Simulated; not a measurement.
# Gate voltage at the highest density: 1T-PtTe2 monolayer

A layer charged from two gates alike needs a voltage that grows with the carrier density; the slope is e over the total capacitance.

**Method.** Plane waves with PAW datasets (the program's set soft_2), PBE-D3(BJ); isolated slab, charged sheets 4.5 Å from the outer atoms behind model barriers, atoms held, Fermi-Dirac smearing of 0.02585 eV. The voltage is that of the gates (their mean) against the layer's Fermi level, from the uncharged case, which has a gap of 0.66 eV.

```
  run  added electrons (10¹³ per cm²)  gate voltage (V)
run 1                           −1.00             −0.61
run 2                           −2.00             −0.94
run 3                           −4.00             −1.57
run 4                           −7.00             −2.52
run 5                          −11.00                 ?
```

Q: Estimate the withheld value from the rows shown.

A least-squares line through the 4 rows shown has slope 0.3176 and intercept −0.2984; no row lies more than 0.01 V off it. The capacitance is 1.602/0.3176 = 5.04 µF/cm², against 3.94 µF/cm² for plates 4.5 Å apart in vacuum on both sides; it is the larger, as where the added charge has its centre outside the outer atoms (not examined here). The intercept is mostly the shift of the Fermi level from inside the gap to the band edge. At −11.00 it gives 0.3176 × (−11.00) + (−0.2984) = −3.79 V, beyond the rows fitted. Rounding and scatter of the rows alone allow about ±0.016 V there.

The run itself gives −3.77 V: a miss of +0.02 V, or 0.5 % of the value. The capacitance rises a little towards the highest density.

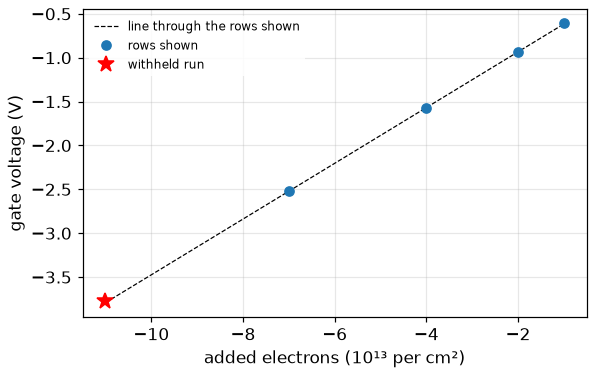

The fit and the withheld run.

**Limits.** The gates are model sheets, not atoms, and low densities sample few k-points. Spin-orbit coupling is left out, which changes the bands of elements this heavy.

Wall times in the study that this comes from, which may hold more runs than are used here (PBE-D3(BJ), Te2Pt, 3 atoms, cutoff 420 eV), all on 4 threads of Arm Neoverse V1, shared host:

| run | charge | k-mesh | wall time |
| --- | --- | --- | --- |
| cell relaxation | 0 | 12×12×1 | 29 s |
| SCF, bands and DOS | 0 | 42×42×1 | 98 s |
| SCF | +0.013672 | 42×42×1 | 1.7 min |
| SCF | +0.027344 | 42×42×1 | 1.7 min |
| SCF | +0.05469 | 42×42×1 | 1.7 min |
| SCF | +0.095706 | 42×42×1 | 1.7 min |
| SCF | +0.150396 | 42×42×1 | 95 s |
| SCF, bands and DOS | -0.027344 | 42×42×1 | 1.9 min |
| SCF, bands and DOS | -0.082034 | 42×42×1 | 1.8 min |

[Logs are printed without paths, hosts, clocks, repeated set-up lines and the standing remarks that a program may print on its own settings, such as how far it seeks lower states.]
